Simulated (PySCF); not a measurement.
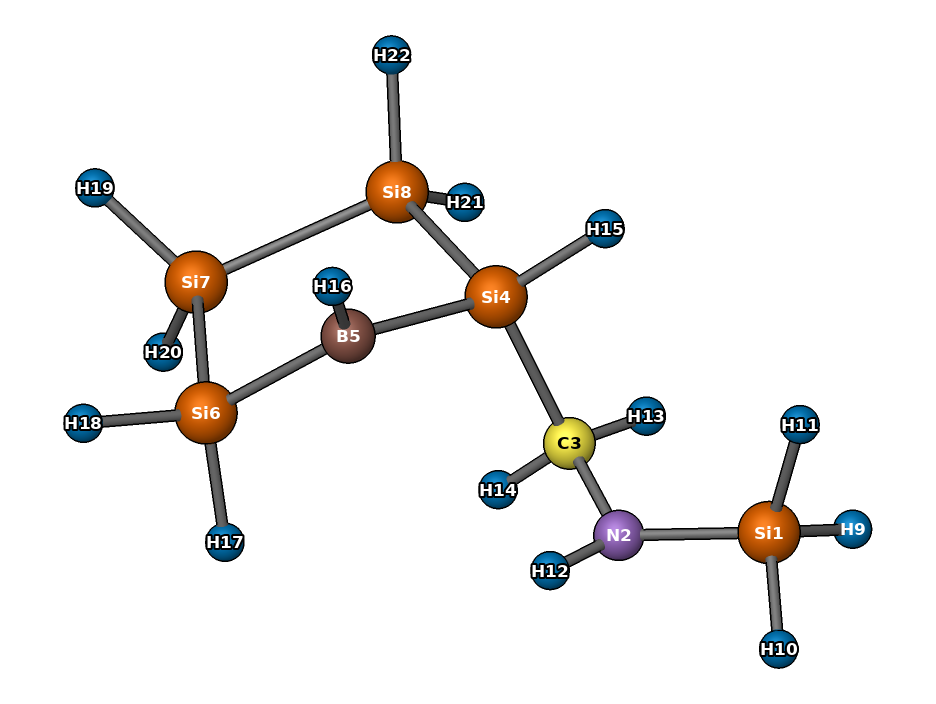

The questions are on isotropic NMR shieldings of the Si atoms. The geometry was computed by an optimisation with GFN2-xTB. No frequency run is at hand to confirm it as a minimum. Level of theory: GIAO PBE0/pcSseg-1 NMR shielding, non-relativistic, gas phase (PySCF 2.14.0).

Which Si atom is the most shielded (lowest chemical shift)?

Si6 (467.1 ppm).

Which Si atom is the least shielded (highest chemical shift)?

Si1 (406.9 ppm).

How wide is the range of Si shifts?

60.2 ppm.

Give the isotropic NMR shieldings of the Si atoms atom by atom.

| atom | σ (ppm) |
| --- | --- |
| Si1 | 406.9 |
| Si4 | 417.3 |
| Si6 | 467.1 |
| Si7 | 455.2 |
| Si8 | 460.2 |

The geometry is semi-empirical. Around B, Si such bond lengths and angles can be off by a tenth of an ångström or more and by several degrees, and values that hang on the shape move with them.

The PBE0/pcSseg-1 NMR shielding run behind this (22 atoms in its input) needed 3.3 min (wall time) on one thread of Intel Xeon at 2.5 GHz, with a peak memory of 1.1 GiB. The host was shared with other jobs.
